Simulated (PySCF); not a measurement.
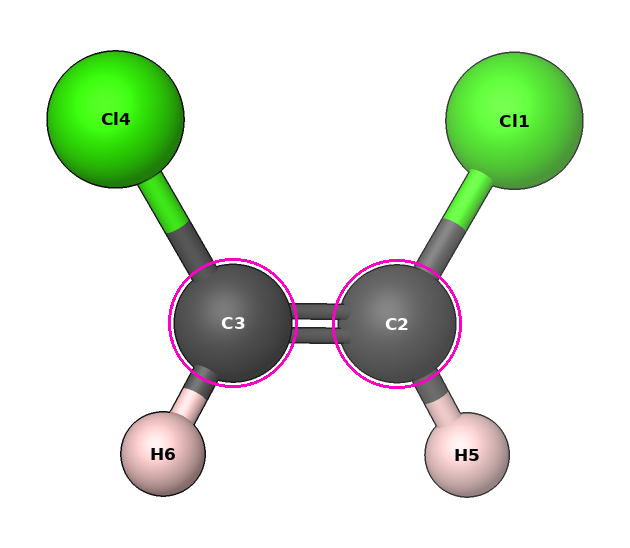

Depth is shown by fading: the farther an atom, the more it takes the colour of the background. Circles mark the stereogenic atoms. The computed structure is the end point of a GFN2-xTB optimisation. No frequency run is at hand to confirm it as a minimum.

### What are the Cahn–Ingold–Prelog descriptors?

C2=C3: Z.

The PBE0/pcSseg-1 NMR shielding run behind this (6 atoms in its input) took 5 s (wall time) on one thread (processor not recorded).
